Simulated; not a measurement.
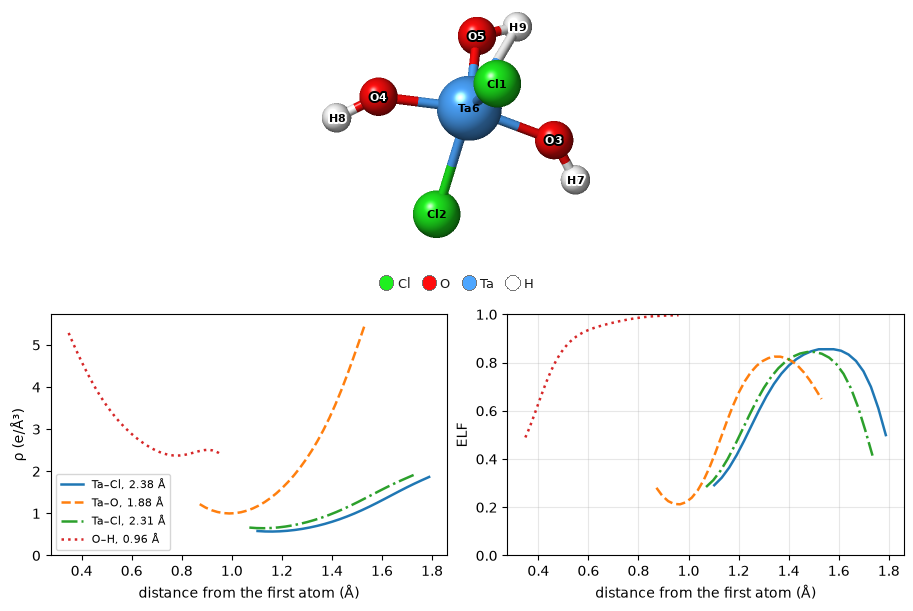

The picture shows: Cl$_{2}$H$_{3}$O$_{3}$Ta. Electron density and electron localisation function along straight lines between neighbouring atoms. The curves leave out the atomic cores. The structure is drawn too.

Geometry: PBE0-D4/def2-SVP; core potentials replace the inner electrons of Ta.

Method: isolated molecule in a Gaussian basis; Kohn-Sham density functional theory, functional PBE0.

The calculation's input:

```
crystal:
  periodic: [false, false, false]
  atoms:
    - {symbol: Cl, position_ang: [-1.471921, -0.103680, 1.319460]}
    - {symbol: Cl, position_ang: [0.579047, 1.618597, -1.855949]}
    - {symbol: O, position_ang: [-1.181908, -0.619787, -1.714564]}
    - {symbol: O, position_ang: [1.481357, 0.574310, 0.650934]}
    - {symbol: O, position_ang: [0.946119, -1.866978, -0.518594]}
    - {symbol: Ta, position_ang: [0.098296, -0.188673, -0.377175]}
    - {symbol: H, position_ang: [-1.549184, -0.260338, -2.526035]}
    - {symbol: H, position_ang: [2.097113, 1.308411, 0.711102]}
    - {symbol: H, position_ang: [0.593606, -2.566898, -1.082359]}
basis:
  gaussian:
    orbitals: def2-SVPD
total_charge: 0
hamiltonian:
  xc: pbe0
output: {forces: true, orbitals: {seedname: orbitals}}
```

Command:

```sh
dft run input.yaml --threads 2 --pin off --max-ram 5220MiB --events-out events.jsonl --progress --plain --runs-dir runs
```

Compare the contacts.

Answer. Ta–Cl (2.38 Å): the density is about 0.57 e/Å³ at the midpoint; the ELF peaks at about 0.85 in the valence shell of Cl, 0.8 Å from its nucleus, and is about 0.40 at the midpoint.
Ta–O (1.88 Å): the density is about 1 e/Å³ at the midpoint; the ELF peaks at about 0.80 in the valence shell of O, 0.5 Å from its nucleus, and drops to about 0.20 between the two atoms.
Ta–Cl (2.31 Å): ρ is about 0.65 e/Å³ halfway; the ELF peaks at about 0.85 in the valence shell of Cl, 0.8 Å from its nucleus, and is about 0.40 at the midpoint.
O–H (0.96 Å): ρ is about 3.7 e/Å³ halfway; the ELF climbs to about 1 towards the hydrogen, as it does in any bond to H; a covalent bond by its length.

Cost: the run behind this (9 atoms in its input) took 6 s of wall time on 2 threads of Intel Xeon 6975P-C (Granite Rapids). The host was shared, so the time is rough. The program was a development build.
